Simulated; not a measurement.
# I(V) of Pt(100) / 4.5 Å / 3 layers Fe(100) / 4.5 Å / Pt(100)

How does Pt(100) / 4.5 Å / 3 layers Fe(100) / 4.5 Å / Pt(100) conduct as the bias rises, and where does the voltage fall?

Program: an electronic-structure code. Level of theory: plane-wave DFT, PBE, PAW files, collinear spin; density and current solved under bias between two reservoirs (Landauer), atoms on ideal sites. Results are calculated unless marked as measured.

## 1. The starting structure

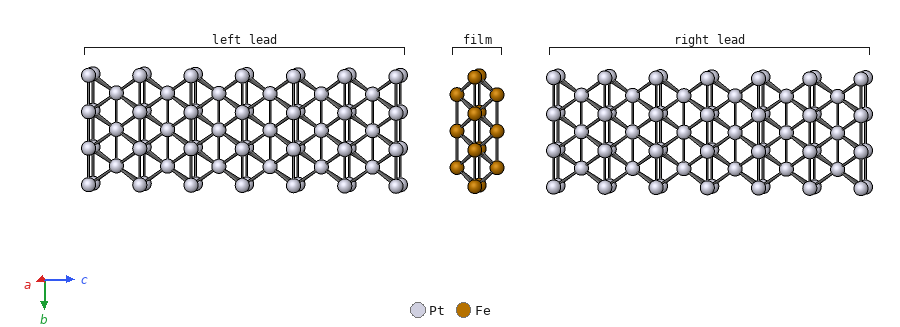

Start, viewed from the side, with the c axis across the page; platinum light grey, iron orange. 1×3×1 cells are drawn. Some periodic images of atoms are drawn too.

The cell holds 29 atoms: 26 Pt and 3 Fe. Cell: a = 2.773 Å, b = 2.773 Å, c = 73.124 Å, α = 90.0°, β = 90.0°, γ = 90.0°. It derives from Pt and Fe. Regions: left lead, 13 atoms (13 Pt); right lead, 13 atoms (13 Pt); film, 3 atoms (3 Fe). Vacuum lies along c.

## 2. With a voltage probe of 100 meV

The density is solved on a 7×7 mesh with one point along the slab's normal, since vacuum closes the cell; the transmission takes a finer 14×14 mesh, because tunnelling weighs small parts of the zone. The current is taken at 300 K, and the energy step of 0.036 eV resolves that Fermi function; the density is filled with the wider smearing of 0.1 eV, which the coarser mesh needs. The outer part of each lead acts as a reservoir. The middle film gets a voltage probe: a level width of 0.1 eV and a Fermi level of its own, at which no net current enters it.

Contents of input.yaml:

```yaml
crystal:
  lattice:
    - [2.7731313745, 0.0, 0.0]
    - [0.0, 2.7731313745, 0.0]
    - [0.0, 0.0, 73.1243739854]
  atoms:
    - { symbol: Pt, position: [0.0, 0.0, 0.0957273152] }
    - { symbol: Pt, position: [0.5, 0.5, 0.1225432713] }
    - { symbol: Pt, position: [0.0, 0.0, 0.1493592274] }
    - { symbol: Pt, position: [0.5, 0.5, 0.1761751834] }
    - { symbol: Pt, position: [0.0, 0.0, 0.2029911395] }
    - { symbol: Pt, position: [0.5, 0.5, 0.2298070956] }
    - { symbol: Pt, position: [0.0, 0.0, 0.2566230516] }
    - { symbol: Pt, position: [0.5, 0.5, 0.2834390077] }
    - { symbol: Pt, position: [0.0, 0.0, 0.3102549637] }
    - { symbol: Pt, position: [0.5, 0.5, 0.3370709198] }
    - { symbol: Pt, position: [0.0, 0.0, 0.3638868759] }
    - { symbol: Pt, position: [0.5, 0.5, 0.3907028319] }
    - { symbol: Pt, position: [0.0, 0.0, 0.417518788] }
    - { symbol: Fe, position: [0.5, 0.5, 0.4790577764], spin: 3.0 }
    - { symbol: Fe, position: [0.0, 0.0, 0.5], spin: 3.0 }
    - { symbol: Fe, position: [0.5, 0.5, 0.5209422236], spin: 3.0 }
    - { symbol: Pt, position: [0.0, 0.0, 0.582481212] }
    - { symbol: Pt, position: [0.5, 0.5, 0.6092971681] }
    - { symbol: Pt, position: [0.0, 0.0, 0.6361131241] }
    - { symbol: Pt, position: [0.5, 0.5, 0.6629290802] }
    - { symbol: Pt, position: [0.0, 0.0, 0.6897450363] }
    - { symbol: Pt, position: [0.5, 0.5, 0.7165609923] }
    - { symbol: Pt, position: [0.0, 0.0, 0.7433769484] }
    - { symbol: Pt, position: [0.5, 0.5, 0.7701929044] }
    - { symbol: Pt, position: [0.0, 0.0, 0.7970088605] }
    - { symbol: Pt, position: [0.5, 0.5, 0.8238248166] }
    - { symbol: Pt, position: [0.0, 0.0, 0.8506407726] }
    - { symbol: Pt, position: [0.5, 0.5, 0.8774567287] }
    - { symbol: Pt, position: [0.0, 0.0, 0.9042726848] }
magnetization:
  spin_polarized: true
kpoints:
  mp_grid: { grid: [7, 7, 1] }
hamiltonian:
  xc: pbe
scf:
  occupations: { method: fermi_dirac, width: 0.1 }
  max_iter: 80
output:
  current_voltage:
    leads: [[5, 7], [21, 23]]
    bias: [0.5]
    kmesh: [14, 14]
    de: 0.036
    electrode_ends: [12, 16]
    voltage_probe: { sites: [13, 15], broadening: 0.1 }
  write_potential: true
  write_density: true
  volumetric_format: npy
```

Launch:

```
$ dft run input.yaml --threads 4 --pin off --max-ram 15360MiB --backend cpu --events-out ev --progress --plain --runs-dir out
```

Numbers of over 12 decimals in the logs are rounded to 6 here.

The program printed:

```text
Engine: dft, aarch64-unknown-linux-gnu
Pseudopotentials: kind: paw
Pseudopotential: Pt, paw, valence charge 18, recommended cutoff 420 eV (normal), Pt.paw
Pseudopotential: Fe, paw, valence charge 16, recommended cutoff 420 eV (normal), Fe.paw
Functional definition: PBE
  parameter kappa = 0.804
  parameter beta = 0.066725
  exchange = pbe_x(kappa = kappa, mu = beta*pi^2/3)
  correlation = pbe_c(beta = beta)
Crystal: 29 atoms, lattice volume = 562.345 Å³
Basis set: ecut = 420 eV, 11209 PW (Γ)
Bands: 315, of which v1, the nominal top of the filled ones, is band 258 counted from 1 (257 counted from 0)
Symmetry: 16 space group operations
Space group: P4/mmm (ITA 123), of the structure as read, at distance tolerance 8.3e-5 Å
Magnetic group: BNS 123.339 (UNI 999), of the structure as read, at distance tolerance 8.3e-5 Å
k-points: 10 of 49
Non-local potential: Pt, projectors of the file, l = 0: 3, l = 1: 2, l = 2: 2, l = 3: 1
Non-local potential: Fe, projectors of the file, l = 0: 3, l = 1: 2, l = 2: 3, l = 3: 1
PAW form: soft (Blöchl's): semilocal exchange-correlation on the pseudo side does not see the compensation charge
PAW one-centre angular grid: Pt, 590 points (default); XC on 64 Gauss nodes
PAW one-centre angular grid: Fe, 590 points (default); XC on 64 Gauss nodes
Starting moments: Σ|m| = 9 μB on 3 of 29 sites
Initial wavefunctions: pseudopotential atomic-orbital guess
Functional: x = pbe(κ = 0.804, μ = 0.219515), c = pbe(β = 0.066725)
SCF iter   1: F=—  HF=-339042.358660 eV  |F-HF|=—  |Δ(HF+E_count)|=         —  Δρ=5.19e-2 (↑4.33e-2 ↓5.19e-2)  dr2=1.10e3  dr2_m=1.14e0  M=6.703 μB ∫|m|=6.835 μB  β_m=0.30  ethr=3.10e-3  ⟨swp⟩=6.4  Hψ=24332  notcnv=0  defer=144
Mixer restart at iter 1: flushing history
preconditioner: auto → LDOS  [metal: Δε(μ)=0.007 eV  Ē_g=7.782 eV  σ=0.100 eV  W_gap=0.02  n_scr=194 (ndim 8)  ℏωp=26.4 eV  f_vac=0.200  D(μ)=47.32/eV (n_scr^D=586)]
spin=Collinear: LDOS preconditioning applied to the charge; magnetization (m = ρ↑ − ρ↓) channel mixes plain (no charge-response kernel on spin).
SCF iter   2: F=—  HF=-339033.934302 eV  |F-HF|=—  |Δ(HF+E_count)|=    8.42e0  Δρ=2.69e-2 (↑2.69e-2 ↓2.64e-2)  dr2=2.92e2  dr2_m=1.87e-1  M=7.733 μB ∫|m|=7.952 μB  β_m=0.40  ethr=3.10e-3  ⟨swp⟩=2.0  Hψ=10784  notcnv=0  defer=518
SCF iter   3: F=—  HF=-339034.024280 eV  |F-HF|=—  |Δ(HF+E_count)|=   9.00e-2  Δρ=1.14e-2 (↑9.85e-3 ↓1.14e-2)  dr2=1.38e1  dr2_m=3.26e-1  M=8.654 μB ∫|m|=8.898 μB  β_m=0.44  ethr=3.10e-3  ⟨swp⟩=2.2  Hψ=9595  notcnv=0  defer=530
SCF iter   4: F=—  HF=-339034.348192 eV  |F-HF|=—  |Δ(HF+E_count)|=   3.24e-1  Δρ=7.02e-3 (↑7.02e-3 ↓5.01e-3)  dr2=2.22e0  dr2_m=1.30e-1  M=8.835 μB ∫|m|=9.085 μB  β_m=0.48  ethr=2.67e-3  ⟨swp⟩=2.1  Hψ=7124  notcnv=0  defer=536
SCF iter   5: F=—  HF=-339034.425937 eV  |F-HF|=—  |Δ(HF+E_count)|=   7.77e-2  Δρ=1.59e-3 (↑1.37e-3 ↓1.59e-3)  dr2=2.56e-1  dr2_m=3.32e-3  M=8.735 μB ∫|m|=9.013 μB  β_m=0.50  ethr=4.30e-4  ⟨swp⟩=2.1  Hψ=9557  notcnv=0  defer=539
SCF iter   6: F=—  HF=-339034.435524 eV  |F-HF|=—  |Δ(HF+E_count)|=   9.59e-3  Δρ=8.06e-4 (↑7.54e-4 ↓8.06e-4)  dr2=5.25e-2  dr2_m=6.23e-4  M=8.703 μB ∫|m|=8.994 μB  β_m=0.65  ethr=4.97e-5  ⟨swp⟩=1.9  Hψ=8456  notcnv=0  defer=537
SCF iter   7: F=—  HF=-339034.438302 eV  |F-HF|=—  |Δ(HF+E_count)|=   2.78e-3  Δρ=4.26e-4 (↑4.26e-4 ↓2.81e-4)  dr2=9.77e-3  dr2_m=1.57e-4  M=8.689 μB ∫|m|=8.991 μB  β_m=0.59  ethr=1.02e-5  ⟨swp⟩=2.0  Hψ=9231  notcnv=0  defer=538
SCF iter   8: F=—  HF=-339034.437853 eV  |F-HF|=—  |Δ(HF+E_count)|=   4.49e-4  Δρ=1.13e-4 (↑1.13e-4 ↓1.10e-4)  dr2=1.13e-3  dr2_m=2.54e-6  M=8.686 μB ∫|m|=8.990 μB  β_m=0.60  ethr=1.89e-6  ⟨swp⟩=2.0  Hψ=8160  notcnv=0  defer=539
SCF iter   9: F=—  HF=-339034.437830 eV  |F-HF|=—  |Δ(HF+E_count)|=   2.31e-5  Δρ=5.61e-5 (↑5.12e-5 ↓5.61e-5)  dr2=1.36e-4  dr2_m=3.37e-6  M=8.684 μB ∫|m|=8.990 μB  β_m=0.69  ethr=2.19e-7  ⟨swp⟩=1.9  Hψ=8470  notcnv=0  defer=539
SCF iter  10: F=—  HF=-339034.437837 eV  |F-HF|=—  |Δ(HF+E_count)|=   7.31e-6  Δρ=2.19e-5 (↑2.19e-5 ↓1.96e-5)  dr2=5.52e-5  dr2_m=1.79e-7  M=8.684 μB ∫|m|=8.990 μB  β_m=0.65  ethr=2.63e-8  ⟨swp⟩=2.0  Hψ=8152  notcnv=0  defer=539
SCF iter  11: F=—  HF=-339034.437838 eV  |F-HF|=—  |Δ(HF+E_count)|=   3.43e-7  Δρ=1.12e-5 (↑8.16e-6 ↓1.12e-5)  dr2=1.37e-5  dr2_m=8.45e-8  M=8.684 μB ∫|m|=8.990 μB  β_m=0.69  ethr=1.07e-8  ⟨swp⟩=2.0  Hψ=7702  notcnv=0  defer=539
SCF iter  12: F=—  HF=-339034.437838 eV  |F-HF|=—  |Δ(HF+E_count)|=   5.51e-8  Δρ=6.08e-6 (↑6.08e-6 ↓5.81e-6)  dr2=2.96e-6  dr2_m=4.64e-8  M=8.684 μB ∫|m|=8.990 μB  β_m=0.62  ethr=2.66e-9  ⟨swp⟩=2.0  Hψ=8539  notcnv=0  defer=539
SCF iter  13: F=—  HF=-339034.437838 eV  |F-HF|=—  |Δ(HF+E_count)|=   3.61e-8  Δρ=2.61e-6 (↑2.12e-6 ↓2.61e-6)  dr2=5.80e-7  dr2_m=3.69e-9  M=8.684 μB ∫|m|=8.990 μB  β_m=0.68  ethr=5.73e-10  ⟨swp⟩=2.1  Hψ=8499  notcnv=0  defer=539
SCF iter  14: F=—  HF=-339034.437838 eV  |F-HF|=—  |Δ(HF+E_count)|=  6.98e-10  Δρ=1.77e-6 (↑1.21e-6 ↓1.77e-6)  dr2=2.25e-7  dr2_m=4.17e-9  M=8.684 μB ∫|m|=8.990 μB  β_m=0.61  ethr=1.12e-10  ⟨swp⟩=2.0  Hψ=7945  notcnv=0  defer=539
SCF iter  15: F=—  HF=-339034.437838 eV  |F-HF|=—  |Δ(HF+E_count)|=   2.44e-9  Δρ=8.16e-7 (↑7.14e-7 ↓8.16e-7)  dr2=7.84e-8  dr2_m=1.34e-9  M=8.684 μB ∫|m|=8.990 μB  β_m=0.73  ethr=4.37e-11  ⟨swp⟩=2.0  Hψ=7295  notcnv=0  defer=539
SCF iter  16: F=-339034.437838 eV  HF=-339034.437838 eV  |F-HF|=2.11e-8  |Δ(HF+E_count)|=  4.66e-10  Δρ=6.79e-7 (↑3.73e-7 ↓6.79e-7)  dr2=2.16e-8  dr2_m=6.90e-10  M=8.684 μB ∫|m|=8.990 μB  ethr=1.52e-11  ⟨swp⟩=11.1  Hψ=25594  notcnv=0
SCF 1 converged in 16 iterations: F = -339034.437838 eV  dr2 = 2.16e-8
  greatest PAW one-centre occupation: 1.003 electrons in one spin orbital (limit 2), on the Fe atom at site 15 (counted from 0), in its partial waves of l = 1
bias +0 V, iteration  1: dr2 2.61e-1 eV, mean Fermi level 16.1971 eV
bias +0 V, iteration  2: dr2 1.14e-1 eV, mean Fermi level 16.1956 eV
bias +0 V, iteration  3: dr2 2.35e-2 eV, mean Fermi level 16.1999 eV
bias +0 V, iteration  4: dr2 4.05e-3 eV, mean Fermi level 16.1996 eV
bias +0 V, iteration  5: dr2 9.32e-4 eV, mean Fermi level 16.1982 eV
bias +0 V, iteration  6: dr2 7.51e-5 eV, mean Fermi level 16.1982 eV
bias +0 V, iteration  7: dr2 1.12e-4 eV, mean Fermi level 16.1982 eV
bias +0 V, iteration  8: dr2 2.36e-4 eV, mean Fermi level 16.1980 eV
bias +0 V, iteration  9: dr2 5.78e-5 eV, mean Fermi level 16.1981 eV
bias +0 V, iteration 10: dr2 1.10e-6 eV, mean Fermi level 16.1983 eV
bias +0 V, iteration 11: dr2 8.63e-7 eV, mean Fermi level 16.1982 eV
bias +0 V, iteration 12: dr2 2.66e-7 eV, mean Fermi level 16.1982 eV
bias +0 V, iteration 13: dr2 1.21e-8 eV, mean Fermi level 16.1982 eV
transmission: 385 of 3816 steps passed
transmission: 764 of 3816 steps passed
[...]
transmission: 3816 of 3816 steps passed
bias +0.5 V, iteration  1: dr2 2.94e3 eV, mean Fermi level 16.2283 eV
bias +0.5 V, iteration  2: dr2 2.42e2 eV, mean Fermi level 16.2031 eV
bias +0.5 V, iteration  3: dr2 9.21e0 eV, mean Fermi level 16.1971 eV
bias +0.5 V, iteration  4: dr2 6.38e-3 eV, mean Fermi level 16.1984 eV
bias +0.5 V, iteration  5: dr2 9.82e-3 eV, mean Fermi level 16.1980 eV
bias +0.5 V, iteration  6: dr2 1.54e-2 eV, mean Fermi level 16.1980 eV
bias +0.5 V, iteration  7: dr2 5.46e-4 eV, mean Fermi level 16.1977 eV
bias +0.5 V, iteration  8: dr2 3.18e-5 eV, mean Fermi level 16.1978 eV
bias +0.5 V, iteration  9: dr2 1.28e-4 eV, mean Fermi level 16.1979 eV
bias +0.5 V, iteration 10: dr2 1.03e-5 eV, mean Fermi level 16.1977 eV
bias +0.5 V, iteration 11: dr2 2.37e-6 eV, mean Fermi level 16.1978 eV
bias +0.5 V, iteration 12: dr2 1.16e-6 eV, mean Fermi level 16.1978 eV
bias +0.5 V, iteration 13: dr2 5.14e-7 eV, mean Fermi level 16.1978 eV
bias +0.5 V, iteration 14: dr2 3.27e-7 eV, mean Fermi level 16.1978 eV
bias +0.5 V, iteration 15: dr2 9.95e-8 eV, mean Fermi level 16.1978 eV
transmission: 385 of 3816 steps passed
transmission: 764 of 3816 steps passed
[...]
transmission: 3816 of 3816 steps passed
bias +0.5 V, iteration  1: dr2 6.94e-1 eV, mean Fermi level 16.1942 eV
bias +0.5 V, iteration  2: dr2 3.36e-1 eV, mean Fermi level 16.1950 eV
bias +0.5 V, iteration  3: dr2 5.08e-3 eV, mean Fermi level 16.1933 eV
bias +0.5 V, iteration  4: dr2 8.71e-3 eV, mean Fermi level 16.1946 eV
bias +0.5 V, iteration  5: dr2 9.55e-4 eV, mean Fermi level 16.1947 eV
bias +0.5 V, iteration  6: dr2 1.01e-4 eV, mean Fermi level 16.1946 eV
bias +0.5 V, iteration  7: dr2 4.83e-6 eV, mean Fermi level 16.1946 eV
bias +0.5 V, iteration  8: dr2 9.92e-6 eV, mean Fermi level 16.1946 eV
bias +0.5 V, iteration  9: dr2 4.95e-6 eV, mean Fermi level 16.1946 eV
bias +0.5 V, iteration 10: dr2 4.44e-7 eV, mean Fermi level 16.1946 eV
bias +0.5 V, iteration 11: dr2 1.55e-7 eV, mean Fermi level 16.1946 eV
bias +0.5 V, iteration 12: dr2 1.17e-7 eV, mean Fermi level 16.1946 eV
bias +0.5 V, iteration 13: dr2 4.14e-8 eV, mean Fermi level 16.1946 eV
transmission: 385 of 3816 steps passed
transmission: 764 of 3816 steps passed
[...]
transmission: 3816 of 3816 steps passed
bias +0.5 V, iteration  1: dr2 1.97e-1 eV, mean Fermi level 16.1965 eV
bias +0.5 V, iteration  2: dr2 5.87e-2 eV, mean Fermi level 16.1962 eV
bias +0.5 V, iteration  3: dr2 2.51e-3 eV, mean Fermi level 16.1968 eV
bias +0.5 V, iteration  4: dr2 5.86e-3 eV, mean Fermi level 16.1964 eV
bias +0.5 V, iteration  5: dr2 1.83e-3 eV, mean Fermi level 16.1962 eV
bias +0.5 V, iteration  6: dr2 1.50e-5 eV, mean Fermi level 16.1962 eV
bias +0.5 V, iteration  7: dr2 3.50e-6 eV, mean Fermi level 16.1963 eV
bias +0.5 V, iteration  8: dr2 4.03e-6 eV, mean Fermi level 16.1962 eV
bias +0.5 V, iteration  9: dr2 1.65e-7 eV, mean Fermi level 16.1963 eV
bias +0.5 V, iteration 10: dr2 2.95e-7 eV, mean Fermi level 16.1963 eV
bias +0.5 V, iteration 11: dr2 1.82e-8 eV, mean Fermi level 16.1963 eV
transmission: 385 of 3816 steps passed
transmission: 764 of 3816 steps passed
[...]
transmission: 3816 of 3816 steps passed
WARN: The output density's exchange-correlation potential varies sharply where the density is thin. Do not read a vacuum level from v_tot or v_xc, or from such a field of the output density. On a cell that repeats whose density bears no net charge and no dipole along the vacuum's axis use v_es (v_loc + v_h of the components); under efield.dipole_correction with no amplitude use v_es + v_field, which holds any externa [...]
SCF converged after 16 iterations
Magnetization: 8.6838 μB (262.3419 up, 253.6581 down)
Absolute magnetization: 8.9902 μB (∫|ρ↑−ρ↓|, with the PAW one-centre terms)
Spin contamination: 2.2332 ħ² per cell (⟨S²⟩ above its minimum at these occupations)
Per-site moments (μB) at R_I (Å): [(-4.200000462361094e-5, 1.143917), (-6.942278305087214e-5, 1.143917), (1.4434468674832339e-6, 1.143917), (8.308331917435561e-5, 1.143917), (5.142198986846305e-5, 1.143917), (0.000166515, 1.143917), (0.000165148, 1.143917), (0.000137148, 1.143917), (0.000281248, 1.143917), (0.000174213, 1.143917), (0.000771936, 1.143917), (0.00320894, 1.143917), (0.00620901, 1.143917), (2.976030, 1.0 [...]
Free energy (F): -339034.437838 eV
Harris-Foulkes:  -339034.437838 eV  (|F-HF|=2.11e-8)
Internal energy: -339032.853652 eV  (E = F + TS)
E sigma→0 (E₀):  -339033.645745 eV
Entropy (-TS):   -1.584185 eV (-54.627 meV/atom)
Fermi energy:    16.192548 eV
--- Per-component energies (eV) ---
  E_band       = -7419.615096
  E_kinetic    = 17627.830434
  E_local      = -804721.206167  (includes V_loc(G=0)·N_el)
  E_nonlocal   = 5869.901456
  E_hartree    = 395269.403272
  E_xc         = -7154.335304
  E_vxc        = -8321.362858  (∫ρ·V_xc dr)
  E_paw        = -249913.450687  (= ΣΔE_a)
  E_vpaw       = -8413.581361  (= ΣTr[D̂ρ^β])
  E_aug_tail   = 0.007797  (compensation charges beyond the density's cutoff)
  E_ewald      = 303988.995546
  E_smearing   = -1.584185  (= −TS)
  E_closure    = 0.000000  (closes the sum)
  Σ components = -339034.437838   (vs F -339034.437838, Δ=0.00e0)
--- Band table (eV; the first three rows and the last of 20) ---
  k-point 0 ↑: bands = [... 254 lower, 15.4504, 15.6248, 15.6248, 15.7108, 15.7423, 15.7423, 15.7423, 15.7423, ... 53 higher]
  k-point 1 ↑: bands = [... 254 lower, 15.1901, 15.3994, 15.4502, 15.4577, 15.4657, 15.4657, 15.4976, 15.4976, ... 53 higher]
  k-point 2 ↑: bands = [... 254 lower, 15.3025, 15.3793, 15.4191, 15.4191, 15.5983, 15.7100, 15.7100, 15.7891, ... 53 higher]
  k-point 9 ↓: bands = [... 254 lower, 17.1479, 17.1609, 17.2042, 17.4932, 17.6047, 17.6992, 18.0037, 18.0063, ... 53 higher]
--- Current–voltage curve ---
  leads      : [5, 7] from 7.00 to 30.53 and [21, 23] from 42.59 to 66.12 Å, reservoirs outside 21.97 and 51.15
  electrodes : end at 30.53 and 42.59 Å
  density    : 327 bands, filled at a thermal energy of 1.000e-1 eV; current at 300 K
  bias (V)   current (A)   every other point   every other energy   edges, levels   drop (V)   electrons moved   misfit (meV)   iterations
        +0      0.0000e0            0.0000e0             0.0000e0        0.0000e0     +0.000            0.00e0           35.0   13
      +0.5     2.8889e-6           3.1045e-6            2.8926e-6       2.3977e-7     +0.490           4.56e-3           36.5   39
  At 0 V the conductance is 5.3730e-6 S, 6.9868e13 S/m².
```

The job ended after 53 min (4 threads of Arm Neoverse V2, shared host; peak memory 6.5 GiB; 2.3 h of CPU time).

Numbers from this step:

```
free energy                               : -339034.4378 eV
energy at zero smearing                   : -339033.6457 eV
Fermi energy                              : 16.19 eV
magnetization                             : 8.684 μB
absolute magnetization                    : 8.990 μB
conductance at 0 V                        : 6.99e13 S/m²
conductance at 0 V per cell               : 0.06935 G₀
current at 0.5 V                          : 2.89e-6 A
voltage drop at 0.5 V                     : 0.4903 V
cell area                                 : 7.690 Å²
I/V at the lowest positive bias, per cell : 0.07457 G₀
```

Cell area 7.690 Å². Current through one cell against bias:

| bias (V) | I (μA) | current ampere up (μA) | current_ampere down (μA) |
| --- | --- | --- | --- |
| 0.000 | 0 | 0 | 0 |
| 0.500 | 2.89 | 1.21 | 1.68 |

Curves for up to five of the biases; the window between the two Fermi levels is ±V/2. Table of transmission per spin, zone mean, spin up by energy, zero at the mean Fermi level; read off at these points:

| energy (eV) | 0 V | 0.5 V |
| --- | --- | --- |
| -0.540 | - | 0.0264 |
| -0.432 | - | 0.0226 |
| -0.288 | 0.0487 | 0.0259 |
| -0.180 | 0.0315 | 0.0326 |
| -0.072 | 0.0314 | 0.0398 |
| 0.000 | 0.0329 | 0.0333 |
| 0.072 | 0.0362 | 0.0298 |
| 0.180 | 0.0435 | 0.0416 |
| 0.288 | 0.0536 | 0.0523 |
| 0.432 | - | 0.0600 |
| 0.540 | - | 0.0646 |

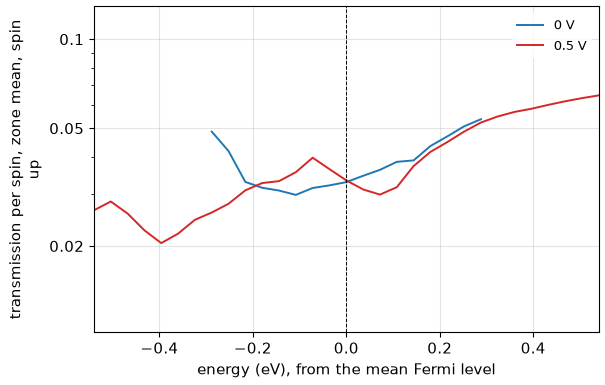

Transmission per spin, zone mean, spin up against energy.

Curves for up to five of the biases; the window between the two Fermi levels is ±V/2. The transmission per spin, zone mean, spin down by energy, zero at the mean Fermi level; read off at these points:

| energy (eV) | 0 V | 0.5 V |
| --- | --- | --- |
| -0.540 | - | 0.00608 |
| -0.468 | - | 0.00672 |
| -0.396 | - | 0.00716 |
| -0.360 | - | 0.00732 |
| -0.288 | 0.0101 | 0.00835 |
| -0.216 | 0.00919 | 0.0103 |
| -0.144 | 0.0111 | 0.0107 |
| -0.108 | 0.0101 | 0.0110 |
| -0.036 | 0.00960 | 0.0107 |
| 0.000 | 0.00986 | 0.0104 |
| 0.036 | 0.0107 | 0.0102 |
| 0.108 | 0.0117 | 0.0111 |
| 0.144 | 0.0121 | 0.0119 |
| 0.216 | 0.0137 | 0.0140 |
| 0.288 | 0.0162 | 0.0160 |
| 0.360 | - | 0.0179 |
| 0.396 | - | 0.0181 |
| 0.468 | - | 0.0211 |
| 0.540 | - | 0.0230 |

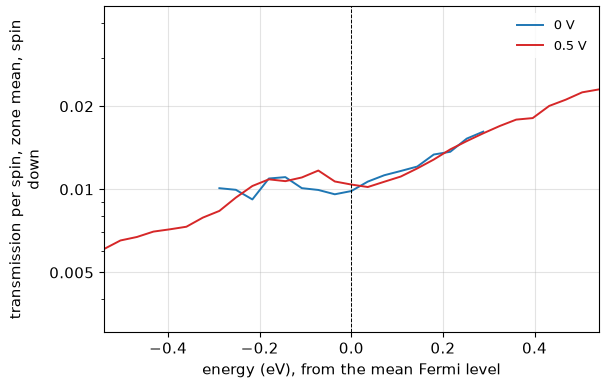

Transmission per spin, zone mean, spin down against energy.

Open channels of the leads at 0 V, zone mean against energy, zero at the Fermi level:

| energy (eV) | channels left up | channels_left down | channels right up | channels_right down |
| --- | --- | --- | --- | --- |
| -0.288 | 2.39 | 2.39 | 2.39 | 2.39 |
| -0.252 | 2.53 | 2.53 | 2.53 | 2.53 |
| -0.216 | 2.45 | 2.45 | 2.45 | 2.45 |
| -0.180 | 2.51 | 2.51 | 2.51 | 2.51 |
| -0.144 | 2.51 | 2.51 | 2.51 | 2.51 |
| -0.108 | 2.27 | 2.27 | 2.27 | 2.27 |
| -0.072 | 2.12 | 2.12 | 2.12 | 2.12 |
| -0.036 | 1.95 | 1.95 | 1.95 | 1.95 |
| 0.000 | 1.99 | 1.99 | 1.99 | 1.99 |
| 0.036 | 1.80 | 1.80 | 1.80 | 1.80 |
| 0.072 | 1.54 | 1.54 | 1.54 | 1.54 |
| 0.108 | 1.31 | 1.31 | 1.31 | 1.31 |
| 0.144 | 1.33 | 1.33 | 1.33 | 1.33 |
| 0.180 | 1.23 | 1.23 | 1.23 | 1.23 |
| 0.216 | 1.21 | 1.23 | 1.21 | 1.23 |
| 0.252 | 1.15 | 1.15 | 1.15 | 1.15 |
| 0.288 | 1.17 | 1.17 | 1.17 | 1.17 |

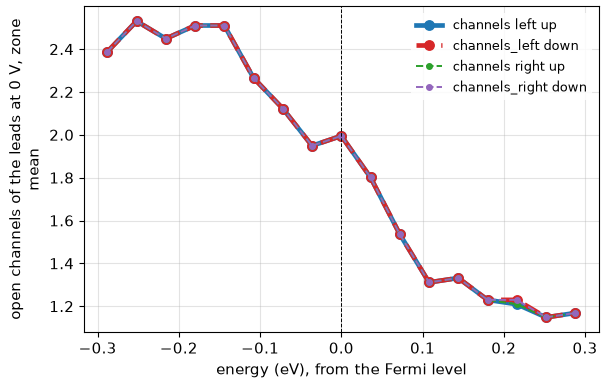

Open channels of the leads at 0 V, zone mean against energy.

(Part 1 of 2 ends here.)

[Logs are printed without paths, hosts, clocks, repeated set-up lines and the standing remarks that a program may print on its own settings, such as how far it seeks lower states.]

[Hosts, paths, dates, database ids (printed as entryN), source tags and the programs' standing remarks are cut or masked in the printed files.]
